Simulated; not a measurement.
# From PBEsol to G0W0: Si2MoN4 (MoSi2N4 type monolayer), part 2 of 2

Wanted: the fundamental gap of Si2MoN4 (MoSi2N4 type monolayer) with a many-body correction, and what it costs.

PBEsol, then G0W0 on it, plane waves, PAW. Known limits of the many-body steps: not at the basis limit; coarse mesh for a sheet; no spin-orbit coupling.

So far. Step 3 (The PBEsol band structure): The gap is indirect, with the least direct gap 0.37 eV higher.

**4. The quasiparticle correction**

G0W0 replaces the xc potential by the self-energy, built once from these orbitals. Only a window of levels is corrected, while the sums run over the empty bands that the input names.

This step: G0W0 on PBEsol, plane waves, PAW.

input.yaml

```yaml
crystal:
  lattice:
    - [2.8779880095, 0.0, 0.0]
    - [-1.4389940048, 2.492410728, 0.0]
    - [0.0, 0.0, 37.1]
  atoms:
    - { symbol: Mo, position: [0.0, 0.0, 0.5] }
    - { symbol: "N", position: [0.3333333333, 0.6666666667, 0.5332616174] }
    - { symbol: "N", position: [0.3333333333, 0.6666666667, 0.4667383826] }
    - { symbol: Si, position: [0.3333333333, 0.6666666667, 0.5800330166] }
    - { symbol: Si, position: [0.3333333333, 0.6666666667, 0.4199669834] }
    - { symbol: "N", position: [0.6666666667, 0.3333333333, 0.593829207] }
    - { symbol: "N", position: [0.6666666667, 0.3333333333, 0.406170793] }
  periodic: [true, true, false]
kpoints:
  mp_grid: { grid: [6, 6, 1] }
hamiltonian:
  xc: pbesol
scf:
  occupations: { method: fixed }
  convergence: { dr2_threshold: 1.0e-10 }
gw:
  n_empty_bands: 182
  ecut_chi: 45.0
  qp_bands: [v2, c2]
  qp_kpoints: band_edges
  screening: { model: contour_deformation }
```

The run is started by

```sh
dft run input.yaml --threads 4 --pin off --max-ram 17510MiB --backend cpu --events-out ev --progress --plain --runs-dir out
```

Numbers of over 12 decimals in the logs are rounded to 6 here.

The program printed:

```text
[...]
Crystal: 7 atoms, lattice volume = 266.123 Å³
Basis set: ecut = 420 eV, 5223 PW (Γ)
Bands: 28, of which v1, the nominal top of the filled ones, is band 21 counted from 1 (20 counted from 0)
Symmetry: 12 space group operations
[...]
k-points: 7 of 36 (time reversal used)
[...]
SCF iter   1: F=—  HF=-7661.909946 eV  |F-HF|=—  |Δ(HF+E_count)|=         —  Δρ=6.85e-3  dr2=1.08e-1  ethr=1.77e-3  ⟨swp⟩=7.4  Hψ=1289  notcnv=0  defer=35
[...]
SCF iter  10: F=-7661.887118 eV  HF=-7661.887118 eV  |F-HF|=5.55e-11  |Δ(HF+E_count)|=  6.57e-10  Δρ=1.75e-7  dr2=8.30e-11  ethr=1.00e-12  ⟨swp⟩=21.9  Hψ=1627  notcnv=0
SCF 1 converged in 10 iterations: F = -7661.887118 eV  dr2 = 8.30e-11
[...]
G₀W₀ screening: q 1/7
[... further progress lines ...]
SCF converged after 10 iterations
Free energy (F): -7661.887118 eV
[...]
Internal energy: -7661.887118 eV  (E = F + TS)
E sigma→0 (E₀):  -7661.887118 eV
Fermi energy:    -5.417804 eV
[...]
--- Band table (eV; the first three rows and the last of 7) ---
  k-point 0: bands = [... 17 lower, -8.0714, -8.0714, -7.8047, -5.4178, -2.5573, -2.5573, -2.2573, -2.2573, ... 3 higher]
  k-point 1: bands = [... 17 lower, -8.5521, -8.4966, -7.6522, -6.0464, -2.7187, -2.6409, -2.2265, -1.5818, ... 3 higher]
  k-point 2: bands = [... 17 lower, -8.6578, -7.9424, -7.6464, -6.7311, -2.5370, -2.5057, -2.2839, -1.2780, ... 3 higher]
  k-point 6: bands = [... 17 lower, -8.5253, -8.0730, -7.7009, -5.7809, -3.6385, -1.2169, -0.3828, -0.2519, ... 3 higher]
  ° read free of the cell's end (the report's vacuum.weakly_bound_levels)
--- G₀W₀: contour deformation, 6 samples at zero and on the imaginary axis and 2 off it, 36 q-points, 182 empty bands' worth ---
  eigenvalues of the whole cell's RPA ε∞ on this k-mesh (on a slab, of 1 + 4πα/V) = 1.2058, 3.1813, 3.1813; static W/v taken at q = 0 is 0.483604
  gw.qp_kpoints: band_edges: 6 of 7 stored k-points solved, in 1 pass; an edge of the gap read off the rows below is read off those points alone
    valence top: of the k-points left out ik 4 came nearest to being solved in a further pass, in band 21 (counted from 1, as in the quasiparticle table): it holds the edge there only if its correction is more favourable than any solved in that band by at least 1.295 eV; those differ by 0.249 eV
    conduction bottom: of the k-points left out ik 4 came nearest to being solved in a further pass, in band 22 (counted from 1, as in the quasiparticle table): it holds the edge there only if its correction is more favourable than any solved in that band by at least 0.795 eV; those differ by 0.297 eV
    ik  band        ε_KS         Σx   Σc(E_QP)       V_xc       Z   E_QP_lin       E_QP  E_QP is
     0    20     -7.8047   -21.1776     3.6780   -17.3046  0.7627    -8.0005    -7.9997  root
     0    21     -5.4178   -20.9661     1.4297   -19.9391  0.7643    -5.0173    -5.0151  root
     0    22     -2.5573   -15.1790    -3.6659   -20.2072  0.7562    -1.1370    -1.1950  root
     0    23     -2.5573   -15.1790    -3.6659   -20.2072  0.7562    -1.1370    -1.1950  root
     1    20     -7.6522   -21.5764     3.6857   -17.8146  0.7606    -7.7283    -7.7282  root
     1    21     -6.0464   -20.8824     1.7292   -19.5087  0.7591    -5.6929    -5.6909  root
     1    22     -2.7187   -14.5938    -3.6476   -19.5206  0.7647    -1.3930    -1.4395  root
     1    23     -2.6409   -15.4213    -3.7400   -20.5290  0.7569    -1.2154    -1.2732  root
     2    20     -7.6464   -21.2630     3.6806   -17.3642  0.7603    -7.8655    -7.8646  root
     2    21     -6.7311   -20.2888     1.9157   -18.6167  0.7570    -6.4887    -6.4876  root
     2    22     -2.5370   -16.2544    -4.1821   -21.8519  0.7534    -1.0539    -1.1215  root
     2    23     -2.5057   -14.1940    -3.9504   -19.4453  0.7632    -1.1518    -1.2048  root
     3    20     -7.3913   -21.4313     3.7445   -17.4237  0.7618    -7.6558    -7.6544  root
     3    21     -6.4904   -20.1134     1.8481   -18.4842  0.7645    -6.2724    -6.2716  root
     3    22     -3.0809    -8.5961    -4.0569   -13.7715  0.7987    -1.9334    -1.9624  root
     3    23     -2.5694    -9.1395    -4.1360   -14.4837  0.7910    -1.3210    -1.3612  root
     5    20     -7.6152   -21.4951     3.7587   -17.4901  0.7595    -7.8629    -7.8617  root
     5    21     -6.4165   -20.8922     1.8207   -19.4198  0.7596    -6.0701    -6.0681  root
     5    22     -2.7901   -16.8255    -3.7066   -21.8980  0.7536    -1.3654    -1.4241  root
     5    23     -1.6624   -10.6808    -4.4730   -16.4284  0.7764    -0.3387    -0.3878  root
     6    20     -7.7009   -21.0126     3.4516   -17.2408  0.7606    -8.0234    -8.0211  root
     6    21     -5.7809   -20.9196     1.3614   -20.0262  0.7647    -5.3156    -5.3128  root
     6    22     -3.6385   -17.1415    -3.1051   -21.5736  0.7601    -2.2654    -2.3116  root
     6    23     -1.2169   -15.9563    -4.9089   -22.2234  0.7346     0.2253     0.1413  root
```

Wall time 57 s (4 threads of Arm Neoverse V1, shared host); peak memory 1.5 GiB; 3.6 min of CPU time.

Numbers from this step:

| Property | Result |
| --- | --- |
| bands summed | 203 |
| plane waves in the screening matrix | 203 |
| q-points in the mesh | 36 |
| G0W0 gap on the mesh | 2.704 eV |
| k of the valence top | 0, 0, 0 |
| k of the conduction bottom | 0.3333, 0.3333, 0 |
| starting gap on the mesh | 1.779 eV |
| Z at the valence top | 0.7643 |
| Z at the conduction bottom | 0.7601 |
| least direct G0W0 gap on the computed points | 3.001 eV |

The gap on the mesh goes from 1.78 eV to 2.70 eV, a correction of +0.92 eV. Between the two edge states, bare exchange in place of the xc potential would open the gap by 5.46 eV, and correlation takes back 4.53 eV.

Limits: finite bands, cutoff and mesh; coarse mesh for a sheet; no spin-orbit coupling. v1 is the top filled band, c1 the lowest empty one. Levels before and after the correction, in eV, zero at the valence-band top of each column:

```tsv
	conduction bottom	valence top
Kohn-Sham	1.78	0.00
G0W0	2.70	0.00
```

```tsv
	level	occupation	energy (eV)
Kohn-Sham	Γ v2	2	-2.387
Kohn-Sham	Γ v1	2	0.000
Kohn-Sham	Γ c1-c2	0	2.861
Kohn-Sham	(0.333 0.333 0) v2	2	-2.283
Kohn-Sham	(0.333 0.333 0) v1	2	-0.363
Kohn-Sham	(0.333 0.333 0) c1	0	1.779
Kohn-Sham	(0.333 0.333 0) c2	0	4.201
G0W0	Γ v2	2	-2.985
G0W0	Γ v1	2	0.000
G0W0	Γ c1-c2	0	3.820
G0W0	(0.333 0.333 0) v2	2	-3.006
G0W0	(0.333 0.333 0) v1	2	-0.298
G0W0	(0.333 0.333 0) c1	0	2.704
G0W0	(0.333 0.333 0) c2	0	5.156
```

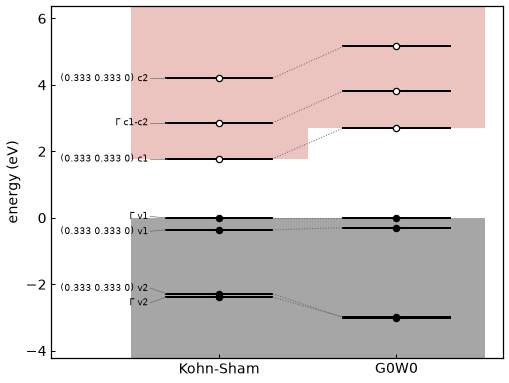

Levels before and after the correction. Shaded: valence and conduction bands. Filled marks are occupied levels, open marks empty ones.

How the two edges are built up, in eV (the quasiparticle level is the starting level plus Σx plus Σc less Vxc):

```tsv
run	edge	start	Σx	Σc	Vxc	Z	QP
G0W0	valence top	-5.42	-20.97	1.43	-19.94	0.76	-5.02
G0W0	conduction bottom	-3.64	-17.14	-3.11	-21.57	0.76	-2.31
```

**5. Spin-orbit coupling**

The many-body steps leave out spin-orbit coupling, so its effect is taken from a two-component run, with twice the bands.

This step: DFT, PBEsol with spin-orbit coupling, plane waves, PAW.

input.yaml, the sections that differ from step 4:

```yaml
kpoints:
  mp_grid: { grid: [9, 9, 1] }
  band_path:
    path: [[0.0, 0.0, 0.0], [0.5, 0.0, 0.0], [0.3333333333, 0.3333333333, 0.0]]
    npoints: 1
scf:
  occupations: { method: fixed }
  n_extra_bands: 12
magnetization:
  noncollinear: true
  spin_orbit: true
output:
  eigenvalues: true
  forces: true
  stress: true
  write_density: true
  write_potential: true
  elf: true
  volumetric_format: npy
# crystal, hamiltonian: as in step 4
# gw: removed
```

The program printed:

```text
[...]
non-collinear run that drives no moment, with spin-orbit: no starting moment large enough to seed its density (crystal.atoms[].spin), no starting occupations that ask for one, no magnetisation constraint and no magnetic field, so the semilocal B_xc is pinned to zero
Crystal: 7 atoms, lattice volume = 266.123 Å³
Basis set: ecut = 420 eV, 5223 PW (Γ), exchange–correlation on 40×40×500 points (8 copies of the dense FFT grid, shifted against one another)
Bands: 54, of which v1, the nominal top of the filled ones, is band 42 counted from 1 (41 counted from 0)
Symmetry: 12 space group operations + 12 with time reversal
[...]
k-points: 12 of 81 (time reversal used)
Projection manifold: j_resolved (fully-relativistic pseudo-atomic orbitals)
[...]
SCF iter   1: F=—  HF=-7672.226489 eV  |F-HF|=—  |Δ(HF+E_count)|=         —  Δρ=1.04e-1  dr2=3.38e1  dr2_m=0.00e0 (ungated)  ethr=3.10e-3  |M|=0.00e0 ∫|m|=0.00e0 μB  |m|>n=0.0e0 m-floor=0.0e0 τ_xc=0.0e0  β_m=0.30  ⟨swp⟩=8.2  Hψ=4628  notcnv=0  defer=90
[...]
spin=Noncollinear: Resta preconditioning applied to the charge; magnetization (m_x, m_y, m_z) channels mix plain (no charge-response kernel on spin).
SCF iter   2: F=—  HF=-7663.850282 eV  |F-HF|=—  |Δ(HF+E_count)|=    8.38e0  Δρ=3.32e-2  dr2=2.87e0  dr2_m=0.00e0 (ungated)  ethr=3.10e-3  |M|=0.00e0 ∫|m|=0.00e0 μB  |m|>n=0.0e0 m-floor=0.0e0 τ_xc=0.0e0  β_m=0.33  ⟨swp⟩=6.1  Hψ=2279  notcnv=0  defer=94
[...]
site 1: m = (+0.0000, +0.0000, +0.0000) μB, |m| = 0.0000 μB  (R = 0.72 Å)
  site 2: m = (+0.0000, +0.0000, +0.0000) μB, |m| = 0.0000 μB  (R = 0.72 Å)
  site 3: m = (+0.0000, +0.0000, +0.0000) μB, |m| = 0.0000 μB  (R = 0.72 Å)
  site 4: m = (+0.0000, +0.0000, +0.0000) μB, |m| = 0.0000 μB  (R = 0.72 Å)
  site 5: m = (+0.0000, +0.0000, +0.0000) μB, |m| = 0.0000 μB  (R = 0.72 Å)
  site 6: m = (+0.0000, +0.0000, +0.0000) μB, |m| = 0.0000 μB  (R = 0.72 Å)
Free energy (F): -7663.040285 eV
[...]
Internal energy: -7663.040285 eV  (E = F + TS)
E sigma→0 (E₀):  -7663.040285 eV
Fermi energy:    -5.415191 eV
[...]
--- Forces (eV/Å), atoms counted from 1 ---
  atom   1  Mo    -0.00000000     0.00000000     0.00000000
  atom   2  N     -0.00000000     0.00000000     0.02020019
  atom   3  N     -0.00000000     0.00000000    -0.02020019
  atom   4  Si    -0.00000000     0.00000000     0.08668104
  atom   5  Si    -0.00000000     0.00000000    -0.08668104
  atom   6  N      0.00000000     0.00000000     0.03736261
  atom   7  N     -0.00000000     0.00000000    -0.03736261
  max |Σ_I F_I| component: 6.57e-16 eV/Å
--- 2D stress c σ (N/m, compression-positive) ---
        3.285832       0.000000       0.000000
        0.000000       3.285832       0.000000
        0.000000       0.000000       0.000000
  P = ½ c Tr σ = 3.2858 N/m
--- Band table (eV; the first three rows and the last of 12) ---
  k-point 0: bands = [... 38 lower, -7.8041, -7.8041, -5.4152, -5.4152, -2.6053, -2.6053, -2.5152, -2.5152, ... 8 higher]
  k-point 1: bands = [... 38 lower, -7.5972, -7.5972, -5.6829, -5.6829, -2.7482, -2.7482, -2.5917, -2.5917, ... 8 higher]
  k-point 2: bands = [... 38 lower, -7.7299, -7.7299, -6.4324, -6.4324, -2.6979, -2.6979, -2.6123, -2.6123, ... 8 higher]
  k-point 11: bands = [... 38 lower, -7.7153, -7.6848, -5.8438, -5.7159, -3.6381, -3.6354, -1.3096, -1.1262, ... 8 higher]
[key lines of the parts left out:]
SCF converged after 11 iterations
Magnetization: |M| = 0.0000 μB,  M = (+0.0000, +0.0000, +0.0000) μB
```

Elapsed: 37 s, on 4 threads; peak memory 1.6 GiB; 2.3 min of CPU time.

Numbers from this step:

| Item | Value |
| --- | --- |
| gap | 1.777 eV |
| valence top at | Γ |
| conduction bottom at | K |
| least direct gap | 2.078 eV |
| cell height | 37.1 Å |
| thickness between outer atoms | 6.962 Å |
| ionisation potential (top face) | 5.415 eV |
| electron affinity (top face) | 3.638 eV |

The gap is that of PBEsol.

With spin-orbit coupling the PBEsol gap goes from 1.780 eV to 1.777 eV, a change of −0.003 eV, read at the same corners and edge points and on the mesh. Added to the G0W0 gap, 2.704 eV, it gives 2.701 eV.

**6. Outcome**

| Item | Value |
| --- | --- |
| PBEsol gap | 1.78 eV, indirect |
| G0W0 gap on the mesh | 2.70 eV, from k = Γ to k = (0.333, 0.333, 0.000) |
| with the spin-orbit change | 2.70 eV |
| GW settings | 6×6×1 mesh, 182 empty bands, screening to 45 eV |
| known limits | not at the basis limit; coarse mesh for a sheet |

In words: The correction moves the gap on the mesh from 1.78 eV to 2.70 eV (+0.92 eV): the valence edge shifts by +0.40 eV and the conduction edge by +1.33 eV on the run's own scale; in a sheet such absolute shifts are far from their band limit. Z is 0.76 and 0.76 at the edges, as usual for well-defined quasiparticles. The GW step took 57 s, about 7.2 times the 7.8 s of the PBEsol step. Bands and cutoff are finite, so the gap is not at the basis limit. The miss can reach some tenths of an eV and take either sign; the mesh is an error of its own. The mesh in the plane is coarse for a sheet; gap and any exciton binding can still move on denser ones.

[Paths, hosts, dates, memory and timing lines, banners, echoed tables and standing remarks are left out of the program output.]

[Logs are printed without paths, hosts, clocks, repeated set-up lines and the standing remarks that a program may print on its own settings, such as how far it seeks lower states.]

[Runs of the session that timed out or met a known fault of the program may be left out.]

[Cells called generated may have been cut or substituted from an entry of the Crystallography Open Database or the Materials Project.]

[Hosts, paths, dates, database ids (printed as entryN), source tags and the programs' standing remarks are cut or masked in the printed files.]
